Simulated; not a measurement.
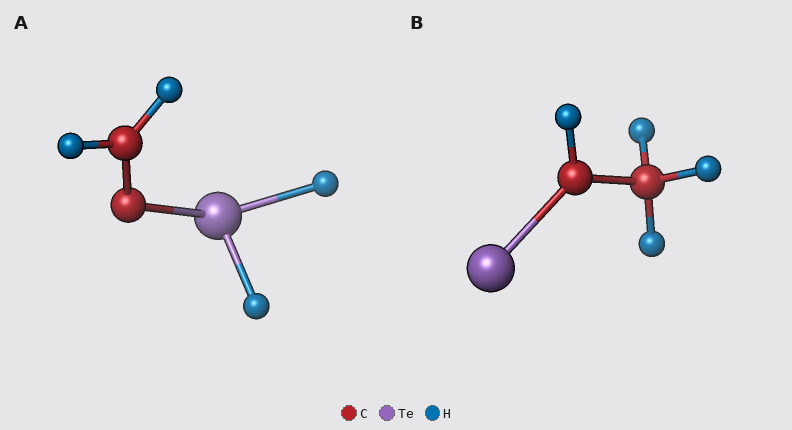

2 stationary structures of one formula. Geometries: PBE-D4/def2-SVP. Electronic energies: PBE-D4/def2-SVP, without zero-point energy. No frequency run is at hand to confirm each as a minimum. Each is one conformer, not always the lowest.

> Rank them by energy, lowest first.

B is lowest (Cs); A lies 3.044 eV above it (C1).

Of two timed runs behind this (inputs of 7 atoms), the shorter needed 16 s of wall time and the longer 30 s, on 2 threads of Arm Neoverse V1. The hosts were shared, so the times are rough. The program was a development build.
